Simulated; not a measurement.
# Mo2W3: from a guess to a relaxed structure, part 2 of 4

The task: take a trial cell of Mo2W3 to zero force and stress.

DFT PBE, scalar-relativistic, plane waves, PAW. Earlier steps stand in the parts before.

## (3) A loose first relaxation

The input, input.yaml:

```yaml
crystal:
  lattice:
    - [-1.45967206, 1.45967206, 10.32144012]
    - [1.45967206, -1.45967206, 10.32144012]
    - [1.45967206, 1.45967206, -10.32144012]
  atoms:
    - { symbol: Mo, position: [0.8, 0.8, 0.0] }
    - { symbol: Mo, position: [0.2, 0.2, 0.0] }
    - { symbol: W, position: [0.4, 0.4, 0.0] }
    - { symbol: W, position: [0.0, 0.0, 0.0] }
    - { symbol: W, position: [0.6, 0.6, 0.0] }
basis:
  ecutwfc: 420
kpoints:
  mp_grid: { grid: [8, 8, 8] }
hamiltonian:
  xc: pbe
scf:
  occupations: { method: gaussian, width: 0.1 }
  lower_state_search: "off"
output:
  forces: true
  stress: true
  eigenvalues: true
relax:
  adjacent_minimum: "off"
  f_tol: 0.04
  max_steps: 70
  cell: { stress_tol: 0.4 }
```

Run with:

```console
$ dft run input.yaml --threads 4 --pin off --max-ram 8192MiB --backend cpu --events-out ev --progress --plain --runs-dir out
```

What it wrote:

```text
Warning: RAYON_NUM_THREADS=4 ignored (pool sized by the plan → 4); use --threads N
basis.fft_grid_basis auto: the FFT boxes are laid along the combinations [[1, 0, 1], [0, 1, 1], [0, 0, 1]] of the cell's own vectors, 2.919, 2.919 and 10.526 Å long. The dense box has 20×20×72 points. Along the cell's own vectors, as sized, it would have 72×72×72, 12.96 times as many. Of the 16 symmetry operations that the crystal satisfies within crystal.symmetry.tolerance (time reversal apart; of a slab, those that keep its plane) the dense box along the cell's own vectors carries 16, and the one as laid loses 12 of those. basis.fft_grid_basis: typed keeps the cell's own vectors: state it where this run's energies or levels are differenced outside the engine with another run's, or held beside a run that keeps those vectors.
Engine: dft, aarch64-unknown-linux-gnu
Pseudopotentials: kind: paw
Pseudopotential: Mo, paw, valence charge 14, recommended cutoff 420 eV (normal), Mo.paw
Pseudopotential: W, paw, valence charge 14, recommended cutoff 420 eV (normal), W.paw
Functional definition: PBE
  parameter kappa = 0.804
  parameter beta = 0.06672455060314922
  exchange = pbe_x(kappa = kappa, mu = beta*pi^2/3)
  correlation = pbe_c(beta = beta)
Crystal: 5 atoms, lattice volume = 87.965 Å³
Basis set: ecut = 420 eV, 1695 PW (Γ), FFT grids on a1+a3, a2+a3, a3, exchange–correlation on 40×40×144 points (8 copies of the dense FFT grid, shifted against one another)
Bands: 42, of which v1, the nominal top of the filled ones, is band 35 counted from 1 (34 counted from 0)
Symmetry: 16 space group operations
Space group: I4/mmm (ITA 139), of the structure as read, at distance tolerance 4.4e-5 Å
k-points: 59 of 512
Non-local potential: Mo, projectors of the file, l = 0: 3, l = 1: 2, l = 2: 2, l = 3: 1
Non-local potential: W, projectors of the file, l = 0: 3, l = 1: 2, l = 2: 2, l = 3: 1
PAW form: soft (Blöchl's): semilocal exchange-correlation on the pseudo side does not see the compensation charge
PAW one-centre angular grid: Mo, 590 points (default); XC on 64 Gauss nodes
PAW one-centre angular grid: W, 590 points (default); XC on 64 Gauss nodes
Initial density: superposition of atomic densities (neutral atoms: chi_scale 0, normalization atom), corrected by the library's trained network
Initial wavefunctions: pseudopotential atomic-orbital guess
Functional: x = pbe(κ = 0.804, μ = 0.2195149727645171), c = pbe(β = 0.06672455060314922)
SCF iter   1: F=—  HF=-41063.847743 eV  |F-HF|=—  |Δ(HF+E_count)|=         —  Δρ=5.28e-3  dr2=1.81e-1  ethr=1.77e-3  ⟨swp⟩=4.2  Hψ=9251  notcnv=0
preconditioner: auto → Kerker (q_TF=auto, 2.626 Å⁻¹)  [metal: Δε(μ)=0.011 eV  Ē_g=3.838 eV  σ=0.100 eV  W_gap=0.06  n_scr=24 (ndim 8)  ℏωp=21.7 eV  f_vac=0.000  D(μ)=8.20/eV (n_scr^D=96)]
SCF iter   2: F=—  HF=-41063.843313 eV  |F-HF|=—  |Δ(HF+E_count)|=   4.43e-3  Δρ=2.52e-3  dr2=3.89e-2  ethr=2.58e-4  ⟨swp⟩=1.0  Hψ=2950  notcnv=0
SCF iter   3: F=—  HF=-41063.842388 eV  |F-HF|=—  |Δ(HF+E_count)|=   9.25e-4  Δρ=3.47e-4  dr2=9.60e-5  ethr=5.55e-5  ⟨swp⟩=1.0  Hψ=2384  notcnv=0
SCF iter   4: F=—  HF=-41063.842347 eV  |F-HF|=—  |Δ(HF+E_count)|=   4.08e-5  Δρ=5.71e-5  dr2=3.43e-6  ethr=1.37e-7  ⟨swp⟩=2.0  Hψ=3114  notcnv=0
SCF iter   5: F=—  HF=-41063.842347 eV  |F-HF|=—  |Δ(HF+E_count)|=   5.84e-7  Δρ=1.35e-5  dr2=4.96e-7  ethr=4.90e-9  ⟨swp⟩=2.2  Hψ=3463  notcnv=0
SCF iter   6: F=-41063.842347 eV  HF=-41063.842347 eV  |F-HF|=1.31e-8  |Δ(HF+E_count)|=   4.51e-8  Δρ=3.20e-6  dr2=1.95e-8  ethr=1.43e-10  ⟨swp⟩=7.2  Hψ=9012  notcnv=0
SCF 1 converged in 6 iterations: F = -41063.842347 eV  dr2 = 1.95e-8
relax step   1: F+E_penalty+E_count = -41063.84234658 eV  Δ(F+E_penalty+E_count) = +0.000e0 eV  max|allowed force component| = 1.087e-1 eV/Å  Δτ_max = 0.0000 Å  P = -17.380 GPa  Ω = 87.965 Å³  (6 SCF iters, dr2 threshold 1.00e-7 eV, accepted)
Crystal: 5 atoms, lattice volume = 75.844 Å³
Basis set: ecut = 420 eV, 1517 PW (Γ), FFT grids on a1+a3, a2+a3, a3, exchange–correlation on 40×40×144 points (8 copies of the dense FFT grid, shifted against one another)
Initial density: handed on by an earlier stage of this run
Initial wavefunctions: those handed on with the density
iter 1 solved again at ethr=2.26e-3 eV; its pass at ethr=3.10e-3 eV (dr2=1.58e0 eV) is discarded
SCF iter   1: F=—  HF=-41063.917576 eV  |F-HF|=—  |Δ(HF+E_count)|=         —  Δρ=1.30e-2  dr2=1.58e0  ethr=2.26e-3  ⟨swp⟩=1.0  Hψ=13655  notcnv=0
preconditioner: auto → Kerker (q_TF=auto, 2.692 Å⁻¹)  [metal: Δε(μ)=0.008 eV  Ē_g=4.518 eV  σ=0.100 eV  W_gap=0.05  n_scr=24 (ndim 8)  ℏωp=23.4 eV  f_vac=0.000  D(μ)=4.66/eV (n_scr^D=54)]
SCF iter   2: F=—  HF=-41063.885140 eV  |F-HF|=—  |Δ(HF+E_count)|=   3.24e-2  Δρ=6.64e-3  dr2=4.48e-1  ethr=2.26e-3  ⟨swp⟩=1.0  Hψ=2478  notcnv=0
SCF iter   3: F=—  HF=-41063.871954 eV  |F-HF|=—  |Δ(HF+E_count)|=   1.32e-2  Δρ=9.80e-4  dr2=7.52e-4  ethr=6.40e-4  ⟨swp⟩=1.1  Hψ=2486  notcnv=0
SCF iter   4: F=—  HF=-41063.871788 eV  |F-HF|=—  |Δ(HF+E_count)|=   1.66e-4  Δρ=1.94e-4  dr2=1.73e-4  ethr=1.07e-6  ⟨swp⟩=2.0  Hψ=3360  notcnv=0
SCF iter   5: F=—  HF=-41063.871770 eV  |F-HF|=—  |Δ(HF+E_count)|=   1.79e-5  Δρ=4.12e-5  dr2=2.51e-6  ethr=2.47e-7  ⟨swp⟩=1.0  Hψ=2480  notcnv=0
SCF iter   6: F=-41063.871770 eV  HF=-41063.871770 eV  |F-HF|=7.63e-8  |Δ(HF+E_count)|=   2.25e-7  Δρ=1.00e-5  dr2=1.22e-7  ethr=7.14e-10  ⟨swp⟩=7.8  Hψ=9955  notcnv=0
SCF 2 converged in 6 iterations: F = -41063.871770 eV  dr2 = 1.22e-7
relax step   2: F+E_penalty+E_count = -41063.87176979 eV  Δ(F+E_penalty+E_count) = -2.942e-2 eV  max|allowed force component| = 3.572e-1 eV/Å  Δτ_max = 0.0120 Å  P = +21.758 GPa  Ω = 75.844 Å³  energy of the carried Pulay correction = +3.964e-3 eV  (6 SCF iters, dr2 threshold 5.00e-7 eV, accepted)
Crystal: 5 atoms, lattice volume = 82.071 Å³
Basis set: ecut = 420 eV, 1597 PW (Γ), FFT grids on a1+a3, a2+a3, a3, exchange–correlation on 40×40×144 points (8 copies of the dense FFT grid, shifted against one another)
iter 1 solved again at ethr=2.60e-4 eV; its pass at ethr=3.10e-3 eV (dr2=1.82e-1 eV) is discarded
SCF iter   1: F=—  HF=-41064.233129 eV  |F-HF|=—  |Δ(HF+E_count)|=         —  Δρ=5.37e-3  dr2=1.83e-1  ethr=2.60e-4  ⟨swp⟩=1.0  Hψ=13007  notcnv=0
preconditioner: auto → Kerker (q_TF=auto, 2.657 Å⁻¹)  [metal: Δε(μ)=0.012 eV  Ē_g=4.171 eV  σ=0.100 eV  W_gap=0.07  n_scr=24 (ndim 8)  ℏωp=22.5 eV  f_vac=0.000  D(μ)=7.00/eV (n_scr^D=80)]
SCF iter   2: F=—  HF=-41064.228808 eV  |F-HF|=—  |Δ(HF+E_count)|=   4.32e-3  Δρ=2.84e-3  dr2=4.80e-2  ethr=2.60e-4  ⟨swp⟩=1.0  Hψ=2478  notcnv=0
SCF iter   3: F=—  HF=-41064.227027 eV  |F-HF|=—  |Δ(HF+E_count)|=   1.78e-3  Δρ=4.62e-4  dr2=2.32e-4  ethr=6.86e-5  ⟨swp⟩=1.0  Hψ=2478  notcnv=0
SCF iter   4: F=—  HF=-41064.226967 eV  |F-HF|=—  |Δ(HF+E_count)|=   5.96e-5  Δρ=8.84e-5  dr2=7.36e-6  ethr=3.32e-7  ⟨swp⟩=2.0  Hψ=3340  notcnv=0
iter 5 did not close the SCF: its close was put off for the readings that it lacked (scf_convergence_deferred on its scf_iter line)
SCF iter   5: F=-41064.226966 eV  HF=-41064.226966 eV  |F-HF|=1.07e-7  |Δ(HF+E_count)|=   1.09e-6  Δρ=1.69e-5  dr2=2.60e-7  ethr=1.05e-8  ⟨swp⟩=2.0  Hψ=3332  notcnv=0
SCF iter   6: F=-41064.226966 eV  HF=-41064.226966 eV  |F-HF|=3.60e-9  |Δ(HF+E_count)|=   1.79e-8  Δρ=3.43e-6  dr2=9.79e-9  ethr=3.72e-10  ⟨swp⟩=3.9  Hψ=9027  notcnv=0
SCF 3 converged in 6 iterations: F = -41064.226966 eV  dr2 = 9.79e-9
relax step   3: F+E_penalty+E_count = -41064.22696588 eV  Δ(F+E_penalty+E_count) = -3.552e-1 eV  max|allowed force component| = 1.360e-1 eV/Å  Δτ_max = 0.0117 Å  P = -2.174 GPa  Ω = 82.071 Å³  energy of the carried Pulay correction = +1.857e-3 eV  (6 SCF iters, dr2 threshold 5.00e-7 eV, accepted)
[... from here on, the SCF cycles and remarks between the steps are left out ...]
relax step   4: F+E_penalty+E_count = -41064.23602909 eV  Δ(F+E_penalty+E_count) = -9.063e-3 eV  max|allowed force component| = 9.738e-2 eV/Å  Δτ_max = 0.0115 Å  P = -0.075 GPa  Ω = 81.382 Å³  energy of the carried Pulay correction = +2.082e-3 eV  (6 SCF iters, dr2 threshold 5.00e-7 eV, accepted)
relax step   5: F+E_penalty+E_count = -41064.23944097 eV  Δ(F+E_penalty+E_count) = -3.412e-3 eV  max|allowed force component| = 5.196e-2 eV/Å  Δτ_max = 0.0138 Å  P = +0.520 GPa  Ω = 81.172 Å³  energy of the carried Pulay correction = +2.152e-3 eV  (6 SCF iters, dr2 threshold 5.00e-7 eV, accepted)
relax step   6: F+E_penalty+E_count = -41064.24337945 eV  Δ(F+E_penalty+E_count) = -3.938e-3 eV  max|allowed force component| = 1.603e-2 eV/Å  Δτ_max = 0.0181 Å  P = +0.607 GPa  Ω = 81.134 Å³  energy of the carried Pulay correction = +2.164e-3 eV  (6 SCF iters, dr2 threshold 5.00e-7 eV, accepted)
relax step   7: F+E_penalty+E_count = -41063.84742359 eV  Δ(F+E_penalty+E_count) = +3.960e-1 eV  max|allowed force component| = 1.466e0 eV/Å  Δτ_max = 0.1801 Å  P = +4.956 GPa  Ω = 80.738 Å³  energy of the carried Pulay correction = +2.295e-3 eV  (7 SCF iters, dr2 threshold 5.00e-7 eV, rejected (line search))
relax step   8: F+E_penalty+E_count = -41064.24819219 eV  Δ(F+E_penalty+E_count) = -4.813e-3 eV  max|allowed force component| = 5.005e-2 eV/Å  Δτ_max = 0.0068 Å  P = +0.096 GPa  Ω = 81.300 Å³  energy of the carried Pulay correction = +2.109e-3 eV  (9 SCF iters, accepted)
relax step   9: F+E_penalty+E_count = -41064.32050194 eV  Δ(F+E_penalty+E_count) = -7.231e-2 eV  max|allowed force component| = 3.601e-1 eV/Å  Δτ_max = 0.0233 Å  P = +0.436 GPa  Ω = 81.244 Å³  energy of the carried Pulay correction = +2.128e-3 eV  (6 SCF iters, dr2 threshold 5.00e-7 eV, accepted)
relax step  10: F+E_penalty+E_count = -41064.36142754 eV  Δ(F+E_penalty+E_count) = -4.093e-2 eV  max|allowed force component| = 4.249e-1 eV/Å  Δτ_max = 0.0050 Å  P = +0.339 GPa  Ω = 81.281 Å³  energy of the carried Pulay correction = +2.115e-3 eV  (6 SCF iters, dr2 threshold 5.00e-7 eV, accepted)
relax step  11: F+E_penalty+E_count = -41064.57870607 eV  Δ(F+E_penalty+E_count) = -2.173e-1 eV  max|allowed force component| = 4.026e-1 eV/Å  Δτ_max = 0.0511 Å  P = +1.260 GPa  Ω = 81.291 Å³  energy of the carried Pulay correction = +2.112e-3 eV  (6 SCF iters, dr2 threshold 5.00e-7 eV, accepted)
relax step  12: F+E_penalty+E_count = -41064.60589151 eV  Δ(F+E_penalty+E_count) = -2.719e-2 eV  max|allowed force component| = 9.576e-2 eV/Å  Δτ_max = 0.0295 Å  P = -0.084 GPa  Ω = 81.770 Å³  energy of the carried Pulay correction = +1.955e-3 eV  (6 SCF iters, dr2 threshold 5.00e-7 eV, accepted)
relax step  13: F+E_penalty+E_count = -41064.60843236 eV  Δ(F+E_penalty+E_count) = -2.541e-3 eV  max|allowed force component| = 1.140e-1 eV/Å  Δτ_max = 0.0117 Å  P = -0.389 GPa  Ω = 81.924 Å³  energy of the carried Pulay correction = +1.905e-3 eV  (6 SCF iters, dr2 threshold 5.00e-7 eV, accepted)
relax step  14: F+E_penalty+E_count = -41064.61128524 eV  Δ(F+E_penalty+E_count) = -2.853e-3 eV  max|allowed force component| = 2.696e-2 eV/Å  Δτ_max = 0.0052 Å  P = +0.311 GPa  Ω = 81.752 Å³  energy of the carried Pulay correction = +1.961e-3 eV  (6 SCF iters, dr2 threshold 5.00e-7 eV, accepted)
Basis set: ecut = 420 eV, 1617 PW (Γ), FFT grids on a1+a3, a2+a3, a3, exchange–correlation on 40×40×160 points (8 copies of the dense FFT grid, shifted against one another)
Initial wavefunctions: pseudopotential atomic-orbital guess (no wavefunctions were taken with the density)
iter 1 solved again at ethr=2.13e-8 eV; its pass at ethr=3.10e-3 eV (dr2=1.49e-5 eV) is discarded
SCF iter   1: F=—  HF=-41064.610433 eV  |F-HF|=—  |Δ(HF+E_count)|=         —  Δρ=3.27e-4  dr2=8.27e-6  ethr=2.13e-8  ⟨swp⟩=3.5  Hψ=16768  notcnv=0
preconditioner: auto → Kerker (q_TF=auto, 2.659 Å⁻¹)  [metal: Δε(μ)=0.006 eV  Ē_g=4.336 eV  σ=0.100 eV  W_gap=0.03  n_scr=24 (ndim 8)  ℏωp=22.5 eV  f_vac=0.000  D(μ)=5.20/eV (n_scr^D=56)]
SCF iter   2: F=—  HF=-41064.610457 eV  |F-HF|=—  |Δ(HF+E_count)|=   2.42e-5  Δρ=1.71e-4  dr2=2.21e-6  ethr=1.18e-8  ⟨swp⟩=1.0  Hψ=2478  notcnv=0
SCF iter   3: F=—  HF=-41064.610471 eV  |F-HF|=—  |Δ(HF+E_count)|=   1.35e-5  Δρ=7.72e-6  dr2=1.17e-8  ethr=3.16e-9  ⟨swp⟩=3.0  Hψ=4832  notcnv=0
iter 4 did not close the SCF: its close was put off for the readings that it lacked (scf_convergence_deferred on its scf_iter line)
SCF iter   4: F=-41064.610471 eV  HF=-41064.610471 eV  |F-HF|=2.91e-11  |Δ(HF+E_count)|=   8.16e-9  Δρ=9.14e-7  dr2=3.45e-10  ethr=1.67e-11  ⟨swp⟩=2.3  Hψ=3683  notcnv=0
iter 5 did not close the SCF: its close was put off for the readings that it lacked (scf_convergence_deferred on its scf_iter line)
SCF iter   5: F=-41064.610471 eV  HF=-41064.610471 eV  |F-HF|=0.00e0  |Δ(HF+E_count)|=  1.38e-10  Δρ=1.40e-7  dr2=1.32e-11  ethr=1.00e-12  ⟨swp⟩=1.1  Hψ=2485  notcnv=0
SCF iter   6: F=-41064.610471 eV  HF=-41064.610471 eV  |F-HF|=7.28e-12  |Δ(HF+E_count)|=  7.28e-12  Δρ=3.07e-8  dr2=6.67e-13  ethr=1.00e-12  ⟨swp⟩=1.8  Hψ=5406  notcnv=0
SCF 15 converged in 6 iterations: F = -41064.610471 eV  dr2 = 6.67e-13
relax step  15: F+E_penalty+E_count = -41064.61047084 eV  Δ(F+E_penalty+E_count) = +8.144e-4 eV  max|allowed force component| = 2.697e-2 eV/Å  Δτ_max = 0.0000 Å  P = +0.316 GPa  Ω = 81.752 Å³  stress off target by 3.18e-1 GPa  SCF on the basis re-selected at this cell (its energy is not comparable with the rows above)  (6 SCF iters)
basis re-selected at this cell: Δ(F+E_penalty+E_count) = +8.144e-4 eV, ΔP = +0.005 GPa vs the last step (what re-selecting the basis moved, of the pressure what is left beyond the Pulay correction that the steps carried, after the strain that the cell walked since its last selection, with what the two solves' SCF thresholds leave and, on support functions, any second-order correction that the steps lacked; it is no measure of the basis error at this ecutwfc). The dense FFT grid was sized anew with the basis: this SCF ran on 20×20×80 points, the steps before it on 20×20×72, so part of this shift can come from that change (see relax.cell in the input reference). This SCF's stress stands 3.18e-1 GPa from its target on what of the cell is left free (relax.cell.stress_tol is 4.00e-1 GPa) and its largest allowed force component is 2.70e-2 eV/Å (relax.f_tol is 4.00e-2 eV/Å): within both
SCF converged after 6 iterations
Free energy (F): -41064.610471 eV
Harris-Foulkes:  -41064.610471 eV  (|F-HF|=7.28e-12)
Internal energy: -41064.584480 eV  (E = F + TS)
E sigma→0 (E₀):  -41064.597475 eV
Entropy (-TS):   -0.025991 eV (-5.198 meV/atom)
Fermi energy:    21.076946 eV
--- Per-component energies (eV) ---
  E_band       = -411.707980
  E_kinetic    = 2227.132103
  E_local      = -3512.004375  (includes V_loc(G=0)·N_el)
  E_nonlocal   = 287.407213
  E_hartree    = 1209.858572
  E_xc         = -1165.840211
  E_vxc        = -1171.803720  (∫ρ·V_xc dr)
  E_paw        = -32089.594993  (= ΣΔE_a)
  E_vpaw       = -662.156248  (= ΣTr[D̂ρ^β])
  E_aug_tail   = -0.000083  (compensation charges beyond the density's cutoff)
  E_ewald      = -8021.542706
  E_smearing   = -0.025991  (= −TS)
  E_closure    = 0.000000  (closes the sum)
  Σ components = -41064.610471   (vs F -41064.610471, Δ=0.00e0)
--- Forces (eV/Å), atoms counted from 1 ---
  atom   1  Mo     0.00000000     0.00000000    -0.01568267
  atom   2  Mo     0.00000000    -0.00000000     0.01568267
  atom   3  W     -0.00000000     0.00000000     0.02696703
  atom   4  W      0.00000000     0.00000000     0.00000000
  atom   5  W      0.00000000    -0.00000000    -0.02696703
  max |Σ_I F_I| component: 3.47e-18 eV/Å
--- Stress (GPa, compression-positive) ---
        0.317726      -0.000000       0.000000
       -0.000000       0.317726      -0.000000
       -0.000000       0.000000       0.313822
  P = ⅓ Tr σ = 0.3164 GPa (3.164 kbar)
--- Band table (eV; the first three rows and the last of 59) ---
  k-point 0: bands = ["-52.9995", "-52.9584", "-52.9344", "-40.0701", "-39.9777", "-17.6024", "-17.2808", "-16.9488", "-16.7759", "-16.7759", "-16.6883", "-16.6883", "-16.6170", "-16.6170", "-14.3466", "-13.8424", "-13.5754", "-13.5754", "-13.4526", "-13.4526", "12.1784", "13.7816", "14.5991", "15.4155", "15.9880", "16.4857", "16.6878", "17.7526", "17.7633", "18.6635", "19.6596", "19.7159", "20.8294", "20.9594", "20.9594", "21.0581", "21.1913", "22.1342", "22.1342", "22.2019", "22.2019", "24.0282"]
  k-point 1: bands = ["-52.9740", "-52.9372", "-52.9175", "-40.0258", "-39.9465", "-17.5314", "-17.2768", "-17.0048", "-16.9232", "-16.8749", "-16.8265", "-16.7888", "-16.7865", "-16.7456", "-14.2905", "-13.8869", "-13.7242", "-13.6596", "-13.6180", "-13.5864", "13.1413", "14.6363", "15.4494", "16.2764", "16.7843", "17.2424", "17.4154", "18.3344", "18.3405", "19.4143", "19.4189", "19.4403", "19.5274", "19.6901", "19.9932", "21.1382", "21.4228", "21.6423", "21.7013", "22.3604", "22.3825", "23.3705"]
  k-point 2: bands = ["-52.9128", "-52.8862", "-52.8767", "-39.9188", "-39.8716", "-17.3977", "-17.3431", "-17.2668", "-17.1789", "-17.1695", "-17.1496", "-17.0471", "-16.9991", "-16.9241", "-14.2111", "-14.0711", "-14.0587", "-13.9300", "-13.8995", "-13.7750", "15.2808", "16.3624", "16.9506", "17.5691", "17.6876", "18.0664", "18.0688", "18.2111", "18.9046", "18.9220", "19.2780", "19.2856", "19.2882", "19.3989", "21.3074", "21.4705", "21.4972", "21.5333", "21.8582", "21.9198", "21.9284", "22.0896"]
  k-point 58: bands = ["-52.9995", "-52.9585", "-52.9344", "-40.0701", "-39.9777", "-17.6032", "-17.2786", "-16.9503", "-16.7759", "-16.7759", "-16.6883", "-16.6883", "-16.6170", "-16.6170", "-14.3461", "-13.8427", "-13.5754", "-13.5754", "-13.4526", "-13.4526", "12.2807", "13.3828", "14.9036", "15.5368", "16.0005", "16.3932", "17.0405", "17.1359", "18.3419", "18.4402", "19.5454", "19.5463", "20.5597", "20.6504", "21.1663", "21.1663", "21.3933", "21.3933", "22.1281", "23.3356", "23.3356", "23.6356"]
--- Relaxed structure (14 steps of the walk, 13 accepted, 1 SCFs on fresh bases) ---
  F+E_penalty+E_count = -41064.61047084 eV   max|allowed force component| = 2.697e-2 eV/Å   (the final SCF, on the basis selected at the relaxed cell)
  cell:  # Å, volume = 81.7515 Å³
    - [-1.3476657413803044, 1.3476657413803046, 11.253081329725108]
    - [1.3476657413803044, -1.3476657413803046, 11.253081329725108]
    - [1.3476657413803044, 1.3476657413803046, -11.253081329725108]
  atoms:
    - { symbol: Mo, position: [0.7998369369275107, 0.7998369369275107, -7.231650808346622e-33] }
    - { symbol: Mo, position: [0.20016306307248954, 0.20016306307248954, -7.340443409223467e-33] }
    - { symbol: W, position: [0.39959900567744994, 0.39959900567744994, 5.170963428458368e-33] }
    - { symbol: W, position: [1.5126291585549824e-19, 1.5126291585550484e-19, 6.245532224797925e-33] }
    - { symbol: W, position: [0.6004009943225502, 0.6004009943225502, 5.552370613187922e-33] }
```

Wall time 40 s (4 threads of Arm Neoverse V2, shared host); peak memory 0.5 GiB.

The steps of the relaxation:

```
step  E - E(step 1) (eV/cell)  largest force component (eV/Å)  pressure (GPa)  volume (Å³)
   1                   0.0000                          0.1087          -17.38        87.97
   2                  -0.0294                          0.3572           21.76        75.84
   3                  -0.3846                          0.1360           -2.17        82.07
   4                  -0.3937                          0.0974           -0.07        81.38
   5                  -0.3971                          0.0520            0.52        81.17
   6                  -0.4010                          0.0160            0.61        81.13
   7                  -0.0051                          1.4657            4.96        80.74
   8                  -0.4058                          0.0501            0.10        81.30
   9                  -0.4782                          0.3601            0.44        81.24
  10                  -0.5191                          0.4249            0.34        81.28
  11                  -0.7364                          0.4026            1.26        81.29
  12                  -0.7635                          0.0958           -0.08        81.77
  13                  -0.7661                          0.1140           -0.39        81.92
  14                  -0.7689                          0.0270            0.31        81.75
  15                  -0.7681                          0.0270            0.32        81.75
```

Step 1 is the start. Step 15 repeats the geometry before it on a plane-wave basis chosen anew for that cell, so its energy need not be comparable with the rows above. Step 7 was tried and not accepted.

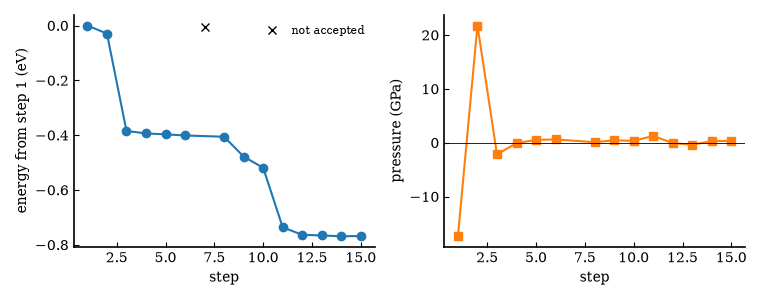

Energy and pressure along the relaxation.

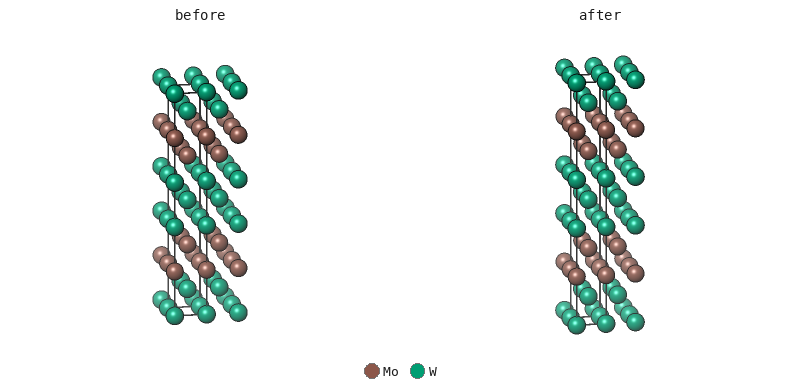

Before and after, at one scale.

Lengths and angles in the start's conventional setting:

|  | before | after | change |
| --- | --- | --- | --- |
| a (Å) | 2.919 | 2.695 | -7.7 % |
| b (Å) | 2.919 | 2.695 | -7.7 % |
| c (Å) | 20.643 | 22.506 | +9.0 % |
| volume (Å³/atom) | 17.59 | 16.35 | -7.1 % |
| shortest distance (Å) | 2.919 | 2.695 | -7.7 % |
| space group (0.01 Å) | I4/mmm | I4/mmm | same |

Forces and stress were held to the start's 16 operations: a distortion of lower symmetry was not tested.

[end of part 2 of 4]
